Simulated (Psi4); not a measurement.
Run report: GeH5, single-point calculation

The run: single-point calculation of GeH5. Method and program: SCS-DLPNO-MP2/aug-cc-pV(D+d)Z, RHF (Psi4 1.11).

The geometry comes from this level: GFN2-xTB.

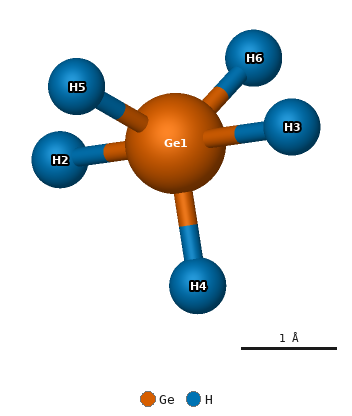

**Figure 1.** The input geometry (ball-and-stick view, seen at a tilt; atoms are numbered from 1 in the order of the input). Sticks mark near contacts. Bond lengths as drawn: Ge–H 1.51 to 1.78 Å.

Input (job.dat):
```
memory 1.6 GB

molecule m {
  0 1
  Ge     0.000170    -0.001050     0.006590
  H     -0.023480    -0.005740     1.768690
  H      0.022000     0.009450    -1.774870
  H      1.514900     0.010990     0.015670
  H     -0.767040     1.304120     0.000050
  H     -0.746540    -1.317780    -0.016130
  symmetry c1
}

set {
  basis aug-cc-pV(D+d)Z
  freeze_core true
  pno_convergence loose
  scf_type df
}

E, wfn = energy('scs-dlpno-mp2', return_wfn=True)
print_variables()
```

Machine: 1 thread of Intel Xeon (Granite Rapids), 16 GiB of memory available, shared host.

Launch command:
```bash
psi4 job.dat job.out -n 1
```

The program's output:
```
Psi4 1.11 release

qcelemental.exceptions.ValidationError: Inconsistent or unspecified chg/mult: sys chg: None, frag chg: [0.0], sys mult: None, frag mult: [1]

Printing out the relevant lines from the Psithon --> Python processed input file:
    from psi4.driver.wrapper_database import database, db, DB_RGT, DB_RXN
    from psi4.driver.wrapper_autofrag import auto_fragments
    psi4_io = core.IOManager.shared_object()
    core.set_memory_bytes(1600000000)

--> m = geometry("""
      0 1
      Ge     0.000170    -0.001050     0.006590
      H     -0.023480    -0.005740     1.768690
      H      0.022000     0.009450    -1.774870
      H      1.514900     0.010990     0.015670

!----------------------------------------------------------------------------------!
!                                                                                  !
!  Inconsistent or unspecified chg/mult: sys chg: None, frag chg: [0.0], sys mult: !
!     None, frag mult: [1]                                                         !
!                                                                                  !
!----------------------------------------------------------------------------------!

    Psi4 run time: 0:00:00.00
```

What the run reported:

| quantity | value |
| --- | --- |
| outcome | refused by the program |

What went wrong:

Some settings of this run were drawn to be unusual or wrong (charge set to 0 (from -1)). The program refused the input: “Inconsistent or unspecified chg/mult: sys chg: None, frag chg: [0.0], sys mult: None, frag mult: [1]”

The Psi4 run behind this (6 atoms in its input) lasted 0.77 s of wall time on one thread of Intel Xeon 6975P-C (Granite Rapids). The machine was shared with other jobs, which can slow a run.
